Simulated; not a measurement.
## Cu(111) / 2 layers Ni(111) / Cu(111): conductance against the energy step

Wanted: the least effort in the energy step that serves for the transmission of Cu(111) / 2 layers Ni(111) / Cu(111).

Main program and level: unnamed code; plane-wave DFT, PBE, PAW files, collinear spin; ballistic transport by layer matching (Landauer), zero bias.

## 1. The starting structure

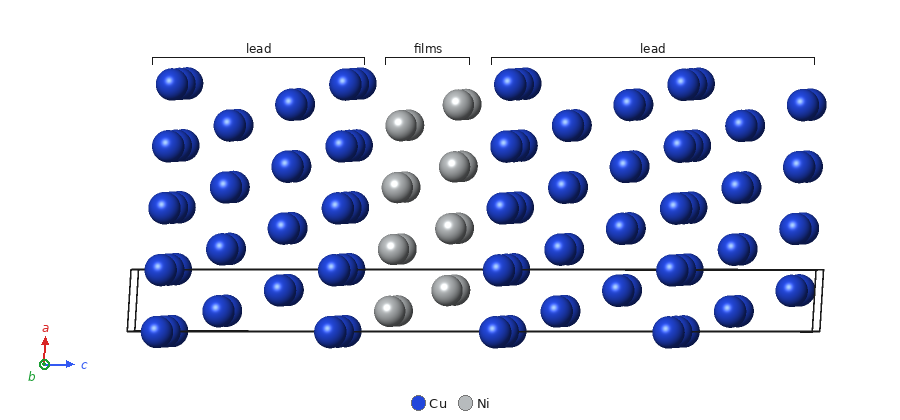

The cell as given, from the side, with the c axis across the page (copper blue, nickel light grey). 4×2×1 cells are drawn. Some periodic images of atoms are drawn too.

The cell holds 12 atoms: 10 Cu and 2 Ni. Its edges and angles: a = 2.556 Å, b = 2.556 Å, c = 24.738 Å, α = 90.0°, β = 90.0°, γ = 120.0°. It derives from Cu and Ni. Regions: lead, 10 atoms (10 Cu); films, 2 atoms (2 Ni). The structure is stacked along c, and the current runs across the ab planes.

## 2. Rung 1

This rung of a ladder sets the energy step to 0.038 eV. Energies from -0.27 to 0.27 eV in steps of 0.038 eV cover the slope of the Fermi function at 300 K, so the program can form a conductance.

input.yaml

```yaml
crystal:
  lattice:
    - [2.5561627297, 0.0, 0.0]
    - [-1.2780813649, 2.2137018601, 0.0]
    - [0.0, 0.0, 24.7379448128]
  atoms:
    - { symbol: Cu, position: [0.0, 0.0, 0.0421841455] }
    - { symbol: Cu, position: [0.3333333333, 0.6666666667, 0.1265524366] }
    - { symbol: Cu, position: [0.6666666667, 0.3333333333, 0.2109207277] }
    - { symbol: Cu, position: [0.0, 0.0, 0.2952890188] }
    - { symbol: Ni, position: [0.3333333333, 0.6666666667, 0.3765524366], spin: 1.0 }
    - { symbol: Ni, position: [0.6666666667, 0.3333333333, 0.4547109812], spin: 1.0 }
    - { symbol: Cu, position: [0.0, 0.0, 0.535974399] }
    - { symbol: Cu, position: [0.3333333333, 0.6666666667, 0.6203426901] }
    - { symbol: Cu, position: [0.6666666667, 0.3333333333, 0.7047109812] }
    - { symbol: Cu, position: [0.0, 0.0, 0.7890792723] }
    - { symbol: Cu, position: [0.3333333333, 0.6666666667, 0.8734475634] }
    - { symbol: Cu, position: [0.6666666667, 0.3333333333, 0.9578158545] }
magnetization:
  spin_polarized: true
kpoints:
  mp_grid: { grid: [14, 14, 1] }
hamiltonian:
  xc: pbe
scf:
  occupations: { method: fermi_dirac, width: 0.1 }
output:
  transmission:
    leads: [[0, 1]]
    kmesh: [22, 22]
    e_range: [-0.27, 0.27]
    de: 0.038
```

Launch:

```
$ dft run input.yaml --threads 4 --pin off --max-ram 8192MiB --backend cpu --events-out ev --progress --plain --runs-dir out
```

Numbers of over 12 decimals in the logs are rounded to 6 here.

Log:

```text
Engine: dft, aarch64-unknown-linux-gnu
Pseudopotentials: kind: paw
Pseudopotential: Cu, paw, valence charge 19, recommended cutoff 420 eV (normal), Cu.paw
Pseudopotential: Ni, paw, valence charge 18, recommended cutoff 420 eV (normal), Ni.paw
Functional definition: PBE
  parameter kappa = 0.804
  parameter beta = 0.066725
  exchange = pbe_x(kappa = kappa, mu = beta*pi^2/3)
  correlation = pbe_c(beta = beta)
Crystal: 12 atoms, lattice volume = 139.982 Å³
Basis set: ecut = 420 eV, 2789 PW (Γ)
Bands: 137, of which v1, the nominal top of the filled ones, is band 113 counted from 1 (112 counted from 0)
Symmetry: 12 space group operations
Space group: P-3m1 (ITA 164), of the structure as read, at distance tolerance 5.2e-5 Å
Magnetic group: BNS 164.85 (UNI 1315), of the structure as read, at distance tolerance 5.2e-5 Å
k-points: 24 of 196
Non-local potential: Cu, projectors of the file, l = 0: 3, l = 1: 2, l = 2: 3, l = 3: 1
Non-local potential: Ni, projectors of the file, l = 0: 3, l = 1: 2, l = 2: 3, l = 3: 1
PAW form: soft (Blöchl's): semilocal exchange-correlation on the pseudo side does not see the compensation charge
PAW one-centre angular grid: Cu, 590 points (default); XC on 64 Gauss nodes
PAW one-centre angular grid: Ni, 590 points (default); XC on 64 Gauss nodes
Initial density: superposition of atomic densities (chi_scale 0.1, normalization cell)
Starting moments: Σ|m| = 2 μB on 2 of 12 sites
Initial wavefunctions: pseudopotential atomic-orbital guess
Functional: x = pbe(κ = 0.804, μ = 0.219515), c = pbe(β = 0.066725)
SCF iter   1: F=—  HF=-77938.062652 eV  |F-HF|=—  |Δ(HF+E_count)|=         —  Δρ=1.62e-1 (↑1.45e-1 ↓1.62e-1)  dr2=2.07e2  dr2_m=3.00e0  M=0.215 μB ∫|m|=0.286 μB  β_m=0.30  ethr=3.10e-3  ⟨swp⟩=4.4  Hψ=19625  notcnv=0  defer=178
Mixer restart at iter 1: flushing history
preconditioner: auto → Kerker (q_TF=auto, 2.955 Å⁻¹)  [metal: Δε(μ)=0.003 eV  Ē_g=9.408 eV  σ=0.100 eV  W_gap=0.01  n_scr=64 (ndim 8)  ℏωp=35.8 eV  f_vac=0.000  D(μ)=7.23/eV (n_scr^D=78)]
spin=Collinear: Kerker preconditioning applied to the charge; magnetization (m = ρ↑ − ρ↓) channel mixes plain (no charge-response kernel on spin).
SCF iter   2: F=—  HF=-77933.295545 eV  |F-HF|=—  |Δ(HF+E_count)|=    4.77e0  Δρ=3.50e-2 (↑3.50e-2 ↓3.44e-2)  dr2=3.66e1  dr2_m=8.88e-1  M=0.452 μB ∫|m|=0.533 μB  β_m=0.32  ethr=3.10e-3  ⟨swp⟩=3.0  Hψ=14010  notcnv=0  defer=608
SCF iter   3: F=—  HF=-77932.099811 eV  |F-HF|=—  |Δ(HF+E_count)|=    1.20e0  Δρ=5.57e-2 (↑3.33e-2 ↓5.57e-2)  dr2=6.50e1  dr2_m=8.72e-1  M=0.155 μB ∫|m|=0.219 μB  β_m=0.35  ethr=3.10e-3  ⟨swp⟩=2.3  Hψ=9808  notcnv=0  defer=621
SCF iter   4: F=—  HF=-77931.589959 eV  |F-HF|=—  |Δ(HF+E_count)|=   5.10e-1  Δρ=2.12e-2 (↑1.48e-2 ↓2.12e-2)  dr2=3.29e1  dr2_m=1.21e-1  M=0.088 μB ∫|m|=0.136 μB  β_m=0.36  ethr=3.10e-3  ⟨swp⟩=2.0  Hψ=8013  notcnv=0  defer=612
SCF iter   5: F=—  HF=-77931.339566 eV  |F-HF|=—  |Δ(HF+E_count)|=   2.50e-1  Δρ=1.84e-2 (↑8.20e-3 ↓1.84e-2)  dr2=1.65e1  dr2_m=5.14e-2  M=0.075 μB ∫|m|=0.115 μB  β_m=0.32  ethr=3.10e-3  ⟨swp⟩=2.0  Hψ=8005  notcnv=0  defer=624
SCF iter   6: F=—  HF=-77931.129765 eV  |F-HF|=—  |Δ(HF+E_count)|=   2.10e-1  Δρ=9.58e-3 (↑3.62e-3 ↓9.58e-3)  dr2=6.25e-1  dr2_m=1.75e-2  M=0.342 μB ∫|m|=0.393 μB  β_m=0.41  ethr=3.10e-3  ⟨swp⟩=2.0  Hψ=7003  notcnv=0  defer=624
SCF iter   7: F=—  HF=-77931.169987 eV  |F-HF|=—  |Δ(HF+E_count)|=   4.02e-2  Δρ=1.17e-2 (↑4.76e-3 ↓1.17e-2)  dr2=1.15e-1  dr2_m=6.43e-2  M=0.502 μB ∫|m|=0.576 μB  β_m=0.65  ethr=2.76e-4  ⟨swp⟩=2.0  Hψ=7986  notcnv=0  defer=635
SCF iter   8: F=—  HF=-77931.199465 eV  |F-HF|=—  |Δ(HF+E_count)|=   2.95e-2  Δρ=6.79e-3 (↑6.79e-3 ↓6.10e-3)  dr2=9.99e-1  dr2_m=1.32e-3  M=0.546 μB ∫|m|=0.653 μB  β_m=0.51  ethr=5.11e-5  ⟨swp⟩=2.0  Hψ=10196  notcnv=0  defer=635  recentre
SCF iter   9: F=—  HF=-77931.178434 eV  |F-HF|=—  |Δ(HF+E_count)|=   2.10e-2  Δρ=6.70e-3 (↑4.68e-3 ↓6.70e-3)  dr2=5.72e-2  dr2_m=3.16e-2  M=0.653 μB ∫|m|=0.772 μB  β_m=0.62  ethr=5.11e-5  ⟨swp⟩=2.0  Hψ=10981  notcnv=0  defer=634
[...]
SCF iter  15: F=—  HF=-77931.175407 eV  |F-HF|=—  |Δ(HF+E_count)|=   2.32e-6  Δρ=4.23e-5 (↑2.27e-5 ↓4.23e-5)  dr2=1.48e-5  dr2_m=3.01e-7  M=0.763 μB ∫|m|=0.928 μB  β_m=0.57  ethr=4.52e-8  ⟨swp⟩=1.6  Hψ=7079  notcnv=0  defer=621
SCF iter  16: F=—  HF=-77931.175408 eV  |F-HF|=—  |Δ(HF+E_count)|=   1.66e-6  Δρ=5.30e-5 (↑4.37e-5 ↓5.30e-5)  dr2=2.23e-5  dr2_m=5.78e-7  M=0.763 μB ∫|m|=0.929 μB  β_m=0.46  ethr=6.56e-9  ⟨swp⟩=2.1  Hψ=8105  notcnv=0  defer=621
SCF iter  17: F=—  HF=-77931.175408 eV  |F-HF|=—  |Δ(HF+E_count)|=   8.01e-7  Δρ=1.39e-5 (↑1.26e-5 ↓1.39e-5)  dr2=1.13e-6  dr2_m=4.30e-8  M=0.762 μB ∫|m|=0.928 μB  β_m=0.65  ethr=6.56e-9  ⟨swp⟩=1.6  Hψ=6999  notcnv=0  defer=621
SCF iter  18: F=—  HF=-77931.175408 eV  |F-HF|=—  |Δ(HF+E_count)|=   6.31e-8  Δρ=1.68e-5 (↑8.35e-6 ↓1.68e-5)  dr2=3.33e-6  dr2_m=3.34e-8  M=0.762 μB ∫|m|=0.928 μB  β_m=0.65  ethr=5.02e-10  ⟨swp⟩=2.2  Hψ=8731  notcnv=0  defer=621
SCF iter  19: F=—  HF=-77931.175408 eV  |F-HF|=—  |Δ(HF+E_count)|=   1.36e-7  Δρ=2.63e-5 (↑1.21e-5 ↓2.63e-5)  dr2=2.30e-6  dr2_m=9.44e-8  M=0.763 μB ∫|m|=0.928 μB  β_m=0.46  ethr=5.02e-10  ⟨swp⟩=2.0  Hψ=9967  notcnv=0  defer=621
SCF iter  20: F=—  HF=-77931.175408 eV  |F-HF|=—  |Δ(HF+E_count)|=   9.28e-8  Δρ=8.28e-6 (↑4.61e-6 ↓8.28e-6)  dr2=1.78e-7  dr2_m=1.11e-8  M=0.763 μB ∫|m|=0.928 μB  β_m=0.53  ethr=5.02e-10  ⟨swp⟩=2.0  Hψ=7899  notcnv=0  defer=621
SCF iter  21: F=—  HF=-77931.175408 eV  |F-HF|=—  |Δ(HF+E_count)|=   1.15e-8  Δρ=2.52e-6 (↑2.07e-6 ↓2.52e-6)  dr2=1.47e-8  dr2_m=4.18e-10  M=0.763 μB ∫|m|=0.928 μB  β_m=0.49  ethr=7.86e-11  ⟨swp⟩=1.1  Hψ=6666  notcnv=0  defer=621
SCF iter  22: F=—  HF=-77931.175408 eV  |F-HF|=—  |Δ(HF+E_count)|=   1.99e-9  Δρ=5.24e-6 (↑1.85e-6 ↓5.24e-6)  dr2=3.70e-7  dr2_m=4.15e-9  M=0.763 μB ∫|m|=0.928 μB  β_m=0.49  ethr=6.50e-12  ⟨swp⟩=2.1  Hψ=9550  notcnv=0  defer=621
SCF iter  23: F=—  HF=-77931.175408 eV  |F-HF|=—  |Δ(HF+E_count)|=   2.05e-9  Δρ=2.90e-6 (↑1.03e-6 ↓2.90e-6)  dr2=1.03e-7  dr2_m=1.31e-9  M=0.763 μB ∫|m|=0.928 μB  β_m=0.52  ethr=6.50e-12  ⟨swp⟩=1.0  Hψ=6586  notcnv=0  defer=621
SCF iter  24: F=-77931.175408 eV  HF=-77931.175408 eV  |F-HF|=2.42e-9  |Δ(HF+E_count)|=  7.71e-10  Δρ=5.50e-7 (↑4.65e-7 ↓5.50e-7)  dr2=2.28e-9  dr2_m=1.55e-11  M=0.763 μB ∫|m|=0.928 μB  ethr=6.50e-12  ⟨swp⟩=9.0  Hψ=23433  notcnv=0
SCF 1 converged in 24 iterations: F = -77931.175408 eV  dr2 = 2.28e-9
  greatest PAW one-centre occupation: 1.001 electrons in one spin orbital (limit 2), on the Ni atom at site 5 (counted from 0), in its partial waves of l = 1
transmission: 345 of 3432 steps passed
transmission: 687 of 3432 steps passed
[...]
transmission: 3432 of 3432 steps passed
SCF converged after 24 iterations
Magnetization: 0.7625 μB (113.3813 up, 112.6187 down)
Absolute magnetization: 0.9337 μB (∫|ρ↑−ρ↓|, with the PAW one-centre terms)
Spin contamination: 0.0724 ħ² per cell (⟨S²⟩ above its minimum at these occupations)
Per-site moments (μB) at R_I (Å): [(-0.000486946, 1.054417), (0.000720394, 1.054417), (-0.00112546, 1.054417), (-0.000469046, 1.028710), (0.412500, 1.003346), (0.412500, 1.003346), (-0.000469046, 1.028710), (-0.00112546, 1.054417), (0.000720394, 1.054417), (-0.000486946, 1.054417), (2.6338771696167696e-5, 1.054417), (2.6338771696346948e-5, 1.054417)]
Free energy (F): -77931.175408 eV
Harris-Foulkes:  -77931.175408 eV  (|F-HF|=2.42e-9)
Internal energy: -77930.940705 eV  (E = F + TS)
E sigma→0 (E₀):  -77931.058057 eV
Entropy (-TS):   -0.234702 eV (-19.559 meV/atom)
Fermi energy:    16.931128 eV
--- Per-component energies (eV) ---
  E_band       = -4165.106088
  E_kinetic    = 3564.247724
  E_local      = -47428.177747  (includes V_loc(G=0)·N_el)
  E_nonlocal   = 5169.578095
  E_hartree    = 20736.160775
  E_xc         = -1065.368480
  E_vxc        = -1374.691237  (∫ρ·V_xc dr)
  E_paw        = -19887.980870  (= ΣΔE_a)
  E_vpaw       = -5568.390530  (= ΣTr[D̂ρ^β])
  E_aug_tail   = 0.003918  (compensation charges beyond the density's cutoff)
  E_ewald      = -39019.404121
  E_smearing   = -0.234702  (= −TS)
  E_closure    = -0.000000  (closes the sum)
  Σ components = -77931.175408   (vs F -77931.175408, Δ=0.00e0)
--- Band table (eV; the first three rows and the last of 48) ---
  k-point 0 ↑: bands = [... 109 lower, 15.1779, 15.2624, 15.3124, 15.3124, 15.3379, 15.3379, 15.9266, 15.9266, ... 20 higher]
  k-point 1 ↑: bands = [... 109 lower, 15.2534, 15.2884, 15.3589, 15.3651, 15.6130, 15.8269, 15.9211, 16.0896, ... 20 higher]
  k-point 2 ↑: bands = [... 109 lower, 15.3259, 15.3515, 15.4345, 15.6471, 15.8181, 15.9226, 16.1734, 16.4532, ... 20 higher]
  k-point 23 ↓: bands = [... 109 lower, 19.5557, 19.6107, 19.6725, 19.8131, 20.0123, 20.1915, 20.5400, 20.6710, ... 20 higher]
--- Transmission ---
  basis      : 55 plane waves across, 33 finite elements along
  points     : 52, standing for a mesh of 22 x 22
  filling    : by the input's occupations and mesh, since the crystals that have channels conduct as metals do. If one of these is a semiconductor, that mesh has misplaced its level
  energies   : 15 from -0.270000 to 0.262000 eV about the Fermi level, 0.038000 eV apart; the leads are filled to 0.000000 eV, and channels, transmission and decay are at -0.004000 eV
  crystal 0  : Cu1, at the sites [0, 1], period 2.0871 Å, over 20.87 Å; its Hamiltonian steps by up to 3.2 meV
    offset         : up to 0.0000 Å between an atom of the period and one for which it stands
    filled         : 4.7 meV under the level at which it is neutral
    channels       : 7.871901e-1 up, 7.871901e-1 down
    conductance    : 1.0800e15 S/m² at 300 K; may be off by some 0.0 % by where its bands' edges are placed, 5.5 % from the k-mesh, 0.0 % from the distance to neutral
    slowest decay  : 0.0451 /Å at (0.0909, 0.0000)
  junction   : crystal 0 to crystal 0, -1.39 to 21.26 Å
    transmission   : 6.360202e-1 up, 5.140003e-1 down
    conductance    : 7.8486e14 S/m² at 300 K (7.7681e14 on every other point, 7.8136e14 on every other energy)
    error estimate : 0.4 % from the energy spacing and 0.0 % from band edges of the leads and from resonances (wavevectors taken as independent; lower de), 2.8 % from the k-mesh, 1.4 % from the steps of its leads' Hamiltonians or their offsets (lay more layers), 0.1 % from the distance to neutral
    resistance     : 3.1034e-4 Ω µm² beyond half of each lead's own
```

Run time: 79 s. Hardware: 4 threads of Arm Neoverse V1, shared host; peak memory 1.2 GiB.

This step gave:

| Property | Result |
| --- | --- |
| free energy | -77931.1754 eV |
| energy at zero smearing | -77931.0581 eV |
| Fermi energy | 16.93 eV |
| magnetization | 0.7625 μB |
| absolute magnetization | 0.9337 μB |
| cell area | 5.659 Å² |
| step of the lead's potential | 3.2 meV |
| ballistic conductance of the lead | 1.08e15 S/m² |
| estimated errors of the lead's conductance | 0, 5.5, 0 % (band edges, k-mesh, distance from neutral) |
| lead conductance per cell | 0.7887 G₀ |
| conductance of the junction | 7.85e14 S/m² |
| junction conductance per cell | 0.5732 G₀ |
| estimated errors of the junction's conductance | 0.4, 0, 2.8, 1.4, 0.1 % (energy step, band edges, k-mesh, leads' steps, distance from neutral) |
| area resistance that the stack adds (contact term taken off, spin by spin) | 0.3103 fΩ m² |

Per spin. Transmission, zone mean against energy, zero at the Fermi level:

| energy (eV) | T up | T down |
| --- | --- | --- |
| -0.270 | 0.585 | 0.589 |
| -0.232 | 0.595 | 0.633 |
| -0.194 | 0.599 | 0.613 |
| -0.156 | 0.592 | 0.576 |
| -0.118 | 0.593 | 0.528 |
| -0.080 | 0.621 | 0.492 |
| -0.042 | 0.632 | 0.484 |
| -0.004 | 0.636 | 0.514 |
| 0.034 | 0.638 | 0.522 |
| 0.072 | 0.642 | 0.521 |
| 0.110 | 0.644 | 0.517 |
| 0.148 | 0.644 | 0.536 |
| 0.186 | 0.643 | 0.548 |
| 0.224 | 0.644 | 0.554 |
| 0.262 | 0.648 | 0.555 |

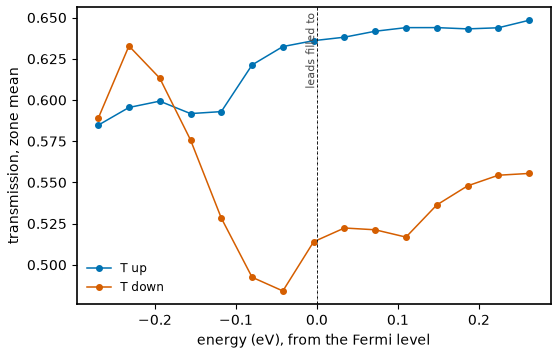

Transmission, zone mean against energy.

Per spin. Open channels, zone mean, lead up = lead down against energy, zero at the Fermi level:

| energy (eV) | open channels, zone mean, lead up = lead down |
| --- | --- |
| -0.270 | 0.800 |
| -0.232 | 0.800 |
| -0.194 | 0.800 |
| -0.156 | 0.800 |
| -0.118 | 0.800 |
| -0.080 | 0.800 |
| -0.042 | 0.787 |
| -0.004 | 0.787 |
| 0.034 | 0.787 |
| 0.072 | 0.787 |
| 0.110 | 0.787 |
| 0.148 | 0.787 |
| 0.186 | 0.787 |
| 0.224 | 0.812 |
| 0.262 | 0.812 |

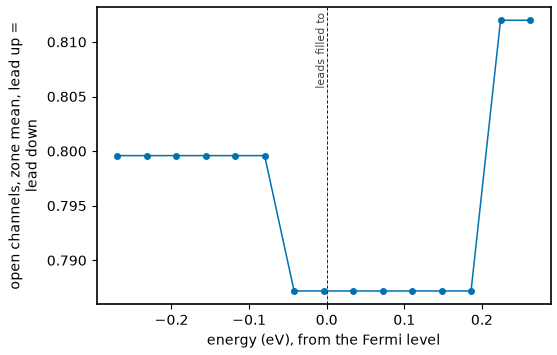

Open channels, zone mean, lead up = lead down, plotted against energy.

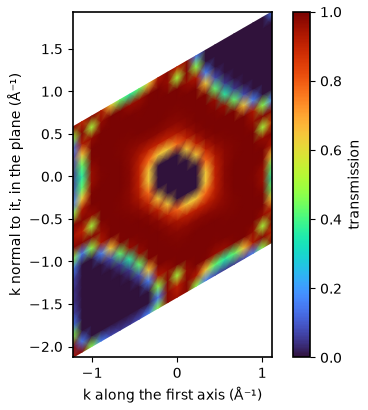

Transmission over k1 and k2. At -0.0040 eV from the Fermi level (the log's summary may quote the solved energy on the other side of it), spin up.

The lead's potential steps by 3.2 meV from period to period, small in itself. The program estimates the junction's conductance to 2.8 % from the k-mesh, 0.1 % from the leads' distance from neutral and 1.4 % from their steps.

By hand: 1/G − 1/G_lead = 1/0.7849 − 1/1.08 = 0.348 fΩ m² with G in 10¹⁵ S/m²; the program, which takes the two spins apart, gives 0.310.

## 3. Rung 2

This rung of a ladder sets the energy step to 0.026 eV.

input.yaml, as its differences from that of step 2:

```diff
@@ -31,2 +31,2 @@
     e_range: [-0.27, 0.27]
-    de: 0.038
+    de: 0.026
```

Log:

```text
[...]
Crystal: 12 atoms, lattice volume = 139.982 Å³
Basis set: ecut = 420 eV, 2789 PW (Γ)
Bands: 137, of which v1, the nominal top of the filled ones, is band 113 counted from 1 (112 counted from 0)
Symmetry: 12 space group operations
[...]
k-points: 24 of 196
[...]
Starting moments: Σ|m| = 2 μB on 2 of 12 sites
[...]
points     : 52, standing for a mesh of 22 x 22
[...]
filled         : 4.7 meV under the level at which it is neutral
    channels       : 7.871901e-1 up, 7.871901e-1 down
[...]
slowest decay  : 0.0421 /Å at (0.0909, 0.0000)
  junction   : crystal 0 to crystal 0, -1.39 to 21.26 Å
    transmission   : 6.356949e-1 up, 5.151800e-1 down
[...]
resistance     : 3.1027e-4 Ω µm² beyond half of each lead's own
[key lines of the parts left out:]
SCF converged after 24 iterations
Magnetization: 0.7625 μB (113.3813 up, 112.6187 down)
Free energy (F): -77931.175408 eV
Fermi energy:    16.931128 eV
```

It took 86 s on 4 threads; peak memory 1.2 GiB.

This step gave:

```
estimated errors of the junction's conductance : 0.3, 0, 2.8, 1.5, 0.1 % (energy step, band edges, k-mesh, leads' steps, distance from neutral)
```

Per spin. The transmission, zone mean by energy, zero at the Fermi level:

| energy (eV) | T up | T down |
| --- | --- | --- |
| -0.270 | 0.585 | 0.589 |
| -0.244 | 0.593 | 0.619 |
| -0.218 | 0.598 | 0.646 |
| -0.192 | 0.599 | 0.611 |
| -0.166 | 0.595 | 0.588 |
| -0.140 | 0.588 | 0.555 |
| -0.114 | 0.596 | 0.524 |
| -0.088 | 0.617 | 0.499 |
| -0.062 | 0.628 | 0.483 |
| -0.036 | 0.633 | 0.486 |
| -0.010 | 0.636 | 0.515 |
| 0.016 | 0.637 | 0.523 |
| 0.042 | 0.639 | 0.520 |
| 0.068 | 0.641 | 0.522 |
| 0.094 | 0.643 | 0.518 |
| 0.120 | 0.644 | 0.517 |
| 0.146 | 0.644 | 0.537 |
| 0.172 | 0.643 | 0.543 |
| 0.198 | 0.643 | 0.551 |
| 0.224 | 0.644 | 0.554 |
| 0.250 | 0.646 | 0.553 |

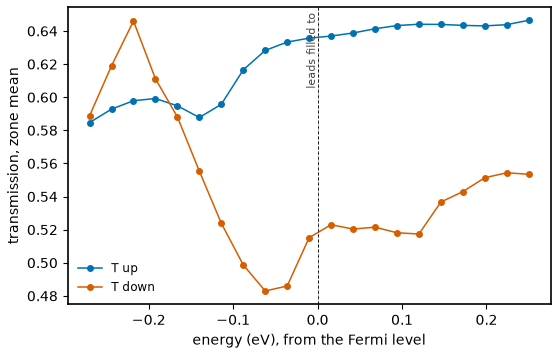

Transmission, zone mean against energy.

The conductance of the junction is 7.8e14 S/m², 0.0064 % over the 7.8e14 S/m² of the last finished run, within the error estimates, leads' steps apart, of 2.8 and 2.8 %.

(Continued in part 2 of 2.)

[Logs are printed without paths, hosts, clocks, repeated set-up lines and the standing remarks that a program may print on its own settings, such as how far it seeks lower states.]

[Hosts, paths, dates, database ids (printed as entryN), source tags and the programs' standing remarks are cut or masked in the printed files.]
